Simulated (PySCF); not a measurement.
## Two runs on PrN₄H₈

System: PrN₄H₈, charge −1.
Method of the first run: RKS PBE0, Pr lcecp-1-SVP with ECP48, N def2-SVP, H def2-SVP; non-relativistic Hamiltonian with a scalar-relativistic core potential; density fitting (PySCF 2.14.0).

Text and figures count atoms from 1; the logs count them from 0 in places.

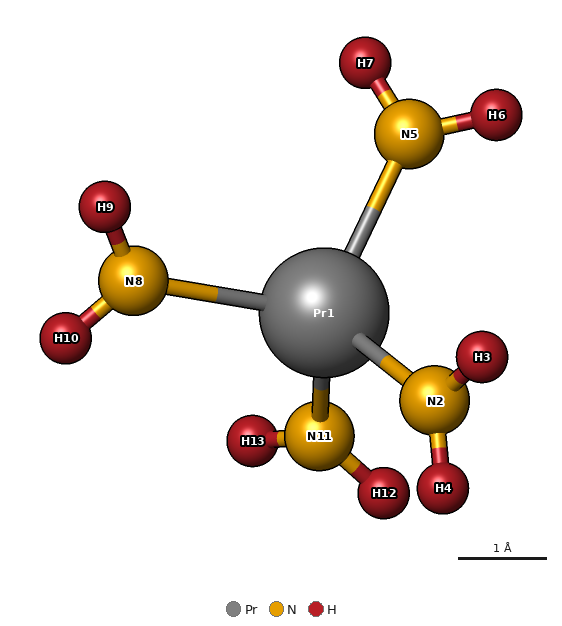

Figure 1. The structure as given in the input (ball-and-stick view, seen at a tilt; atoms are numbered from 1 in the order of the input). Sticks mark near contacts.

### The input, the first run
```python
mol = gto.M(atom='''
Pr     0.00000     0.00000     0.00000
N      1.34840     1.34840     1.34840
H      1.68900     1.10210     2.27590
H      1.68900     2.27590     1.10210
N     -1.34840    -1.34840     1.34840
H     -1.68900    -1.10210     2.27590
H     -1.68900    -2.27590     1.10210
N      1.34840    -1.34840    -1.34840
H      1.68900    -2.27590    -1.10210
H      1.68900    -1.10210    -2.27590
N     -1.34840     1.34840    -1.34840
H     -1.68900     2.27590    -1.10210
H     -1.68900     1.10210    -2.27590''',
    basis={'Pr': 'lcecp-1-SVP', 'N': 'def2-SVP', 'H': 'def2-SVP'},
    ecp={'Pr': 'lcecp-1-SVP'},
    charge=-1, spin=0)
mf = dft.RKS(mol, xc='PBE0')
mf.grids.atom_grid = (50, 194)  # f atoms: at least (60, 302), unpruned
mf = mf.density_fit()  # Pr AutoAux, N def2-universal-JKFIT, H def2-universal-JKFIT
mf.conv_tol = 1e-08; mf.max_cycle = 55
mf.kernel(dm0)
```

The script is an equivalent of the set-up of the self-consistent field. The run itself was carried out by a driver, which started from the orbitals of the step before it where there was one and computed the further properties.

Launched with:
```bash
OMP_NUM_THREADS=2 python <driver script>
```

Hardware: 2 threads of Arm Neoverse V1, 24 GiB of memory available, shared host.

### Output (the first run)
```
init E= -262.622414556755
  HOMO = 0.00284663231972011  LUMO = 0.112665317341168  gap/eV = 2.98832
cycle= 1 E= -256.191174337763  delta_E= 6.43  |g|= 0.915  |ddm|=  3.8
  HOMO = -0.123084677598713  LUMO = 0.126743701837288  gap/eV = 6.79818
cycle= 2 E= -256.042517707185  delta_E= 0.149  |g|= 1.21  |ddm|=  1.7
  HOMO = -0.0208134842806066  LUMO = 0.13616705399534  gap/eV = 4.27166
cycle= 3 E= -256.379177248557  delta_E= -0.337  |g|= 0.12  |ddm|= 1.09
  HOMO = -0.0362221973243847  LUMO = 0.131304209264357  gap/eV = 4.55863
cycle= 4 E= -256.382607389268  delta_E= -0.00343  |g|= 0.0223  |ddm|= 0.208
  HOMO = -0.0347125252740846  LUMO = 0.131973388039025  gap/eV = 4.53575
cycle= 5 E= -256.382771629892  delta_E= -0.000164  |g|= 0.002  |ddm|= 0.0486
  HOMO = -0.0348780248357349  LUMO = 0.131915311031079  gap/eV = 4.53868
cycle= 6 E= -256.382773046797  delta_E= -1.42e-06  |g|= 0.000251  |ddm|= 0.0054
  HOMO = -0.0348616021016554  LUMO = 0.131924922355228  gap/eV = 4.53849
cycle= 7 E= -256.382773065736  delta_E= -1.89e-08  |g|= 6.8e-05  |ddm|= 0.000424
  HOMO = -0.034859542097913  LUMO = 0.131925217544328  gap/eV = 4.53844
cycle= 8 E= -256.38277306716  delta_E= -1.42e-09  |g|= 2.93e-06  |ddm|= 0.000113
  HOMO = -0.0348589925942117  LUMO = 0.131925425272417  gap/eV = 4.53844
Extra cycle  E= -256.382773067164  delta_E= -3.75e-12  |g|= 2.72e-06  |ddm|= 7.34e-06
converged SCF energy = -256.382773067164
```

The input of the second run differs as follows (lines with − go, lines with + come):
```diff
-Pr     0.00000     0.00000     0.00000
-N      1.34840     1.34840     1.34840
-H      1.68900     1.10210     2.27590
-H      1.68900     2.27590     1.10210
-N     -1.34840    -1.34840     1.34840
-H     -1.68900    -1.10210     2.27590
-H     -1.68900    -2.27590     1.10210
-N      1.34840    -1.34840    -1.34840
-H      1.68900    -2.27590    -1.10210
-H      1.68900    -1.10210    -2.27590
-N     -1.34840     1.34840    -1.34840
-H     -1.68900     2.27590    -1.10210
-H     -1.68900     1.10210    -2.27590''',
+Pr     0.00001    -0.00000    -0.00000
+N      1.41378     1.38127     1.27524
+H      2.28042     1.04927     1.70471
+H      1.38727     2.38362     1.46755
+N     -1.41373    -1.27540     1.38115
+H     -1.38900    -1.46719     2.38317
+H     -2.27978    -1.70518     1.04820
+N      1.41378    -1.38127    -1.27524
+H      1.38727    -2.38362    -1.46755
+H      2.28042    -1.04927    -1.70471
+N     -1.41373     1.27540    -1.38115
+H     -2.27978     1.70518    -1.04820
+H     -1.38900     1.46719    -2.38317''',
```

Predict how the results change.

With the same method and basis, the second run lies 5.2 kcal/mol lower. The HOMO goes from −0.95 to −1.13 eV. The SCF takes 9 iterations against 8. On the same kind of shared host the second run took about 0.63 times as long.

### Output (the second run)
```
init E= -262.589180006143
  HOMO = -0.00314527949174245  LUMO = 0.112359841324228  gap/eV = 3.14305
cycle= 1 E= -256.175158982731  delta_E= 6.41  |g|= 0.963  |ddm|= 3.77
  HOMO = -0.133617640311576  LUMO = 0.126409383853151  gap/eV = 7.07570
cycle= 2 E= -255.993617917775  delta_E= 0.182  |g|= 1.31  |ddm|=  1.8
  HOMO = -0.0272437323252798  LUMO = 0.136611007215883  gap/eV = 4.45871
cycle= 3 E= -256.38700150835  delta_E= -0.393  |g|= 0.126  |ddm|= 1.15
  HOMO = -0.0431823564069403  LUMO = 0.131314203520816  gap/eV = 4.74829
cycle= 4 E= -256.390918526306  delta_E= -0.00392  |g|= 0.0243  |ddm|= 0.227
  HOMO = -0.0413788128566057  LUMO = 0.132098240273802  gap/eV = 4.72055
cycle= 5 E= -256.391117470442  delta_E= -0.000199  |g|= 0.00236  |ddm|= 0.0521
  HOMO = -0.0415375569727836  LUMO = 0.132040608336979  gap/eV = 4.72330
cycle= 6 E= -256.391119430187  delta_E= -1.96e-06  |g|= 0.000371  |ddm|= 0.006
  HOMO = -0.0415224779930205  LUMO = 0.132051361544125  gap/eV = 4.72318
cycle= 7 E= -256.391119463751  delta_E= -3.36e-08  |g|= 0.000197  |ddm|= 0.000566
  HOMO = -0.041518127540563  LUMO = 0.132051939587267  gap/eV = 4.72308
cycle= 8 E= -256.391119470741  delta_E= -6.99e-09  |g|= 0.000107  |ddm|= 0.000251
  HOMO = -0.0415213519633895  LUMO = 0.132052031348302  gap/eV = 4.72317
cycle= 9 E= -256.391119473561  delta_E= -2.82e-09  |g|= 1e-05  |ddm|= 0.00011
  HOMO = -0.0415203529168381  LUMO = 0.132052114400999  gap/eV = 4.72315
Extra cycle  E= -256.391119473558  delta_E= 2.84e-12  |g|= 1.12e-05  |ddm|= 2.2e-05
converged SCF energy = -256.391119473558
```

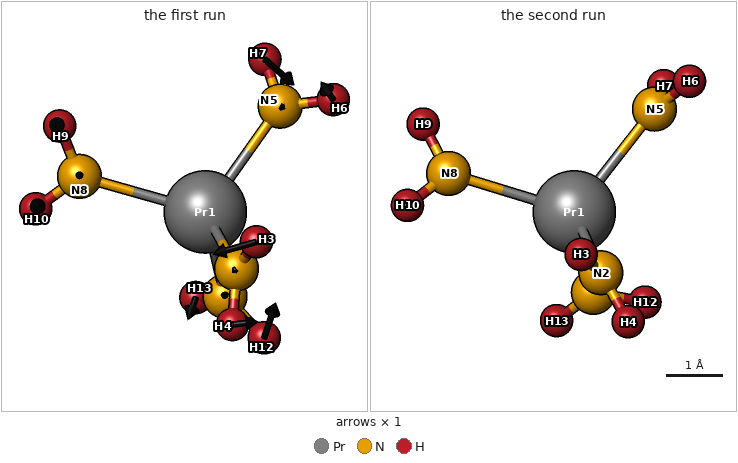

Figure 2. The two input geometries at one scale (ball-and-stick view, seen at a tilt). The black arrows on the first give the shifts of the atoms after the best rigid fit, at true length. The largest moves after the best rigid fit, 0.83 Å, are those of H atoms. By element the largest moves are H 0.83 Å, N 0.11 Å. Pr stays in place. Among the contacts that change: N–Pr 2.335 → 2.352 Å, H–N 1.018 → 1.023 Å.

### The two runs side by side

```csv
quantity,the first run,the second run
outcome,converged,converged
total energy (hartree),−256.382773,−256.391119
HOMO (eV),−0.95,−1.13
LUMO (eV),3.59,3.59
SCF iterations,8,9
basis functions,129,129
wall time (shared host),5.1 s,3.2 s
```
